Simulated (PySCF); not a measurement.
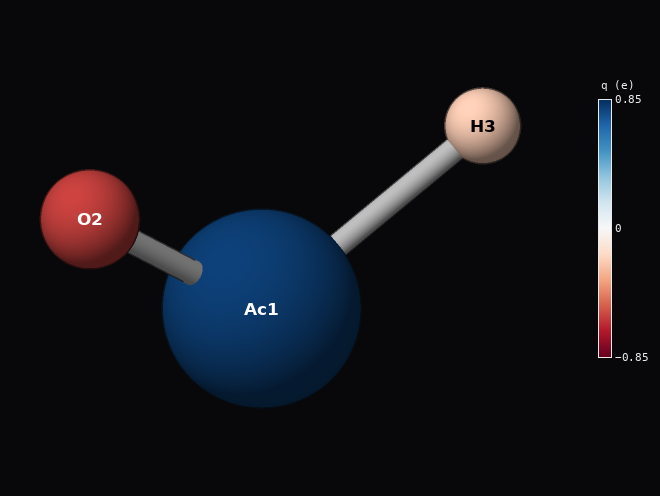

Atoms are coloured by their Mulliken charges. The species is neutral and a spin singlet. The computed structure is the end point of a PBE0/RSC97/def2-TZVP with core potentials optimisation. Level of theory: RKS-based PBE0, Ac Stuttgart RSC 1997 with ECP60, O def2-TZVP, H def2-TZVP; scalar-relativistic core potentials; density fitting (PySCF 2.14.0).

Give the Mulliken charges atom by atom.

```csv
atom,value (e)
Ac1,0.80
O2,−0.58
H3,−0.22
```

Mulliken values depend strongly on the basis set and can even reverse the polarity of a bond. The search tried a few shapes and spins; others may lie lower.

Timing: the PySCF run behind this (3 atoms in its input) needed 48 s of wall time on 4 threads (processor not recorded).
